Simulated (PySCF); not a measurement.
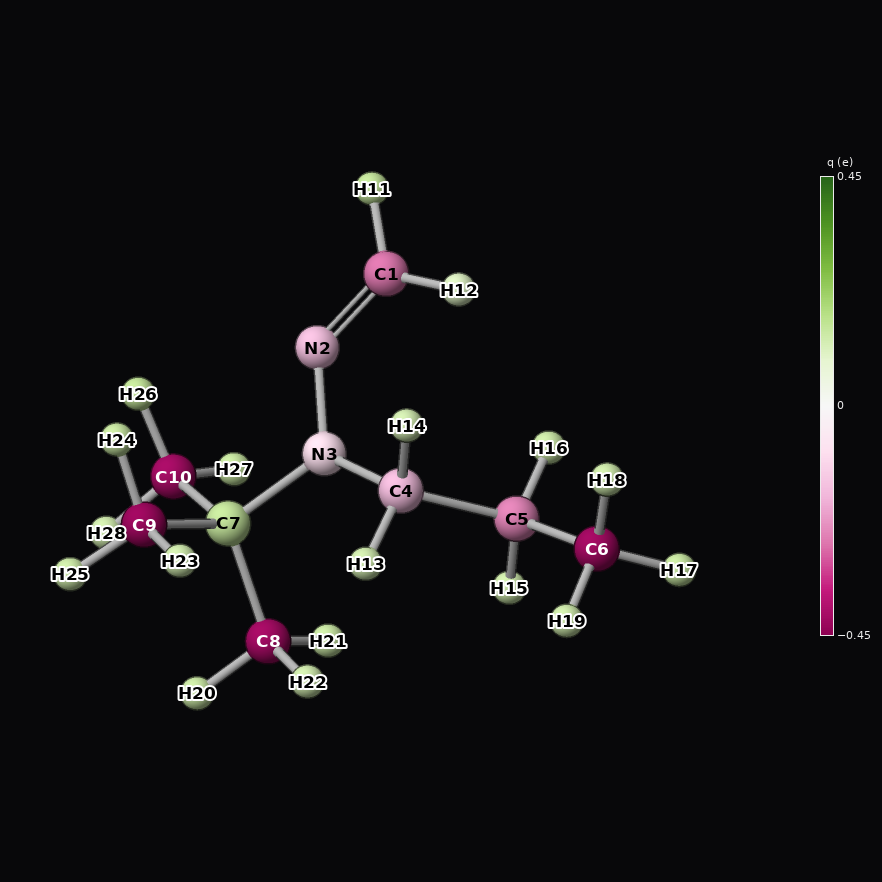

Atoms are coloured by their IAO charges. The computed structure is the end point of a PBE0-D3(BJ)/def2-SVP optimisation. No frequency run is at hand to confirm it as a minimum. Method: PBE0/pcSseg-1, gas phase (PySCF 2.14.0).

List the IAO charges.

```tsv
atom	value (e)
C1	−0.27
N2	−0.16
N3	−0.09
C4	−0.16
C5	−0.25
C6	−0.41
C7	0.15
C8	−0.41
C9	−0.42
C10	−0.41
H11	0.15
H12	0.10
H13	0.13
H14	0.12
H15	0.13
H16	0.14
H17	0.14
H18	0.13
H19	0.13
H20	0.14
H21	0.14
H22	0.13
H23	0.13
H24	0.14
H25	0.13
H26	0.15
H27	0.14
H28	0.13
```

The PBE0/pcSseg-1 NMR shielding run behind this (28 atoms in its input) took 57 s on one thread of AMD EPYC 9R45, with a peak memory of 1.3 GiB. The host was shared, so the time is rough.
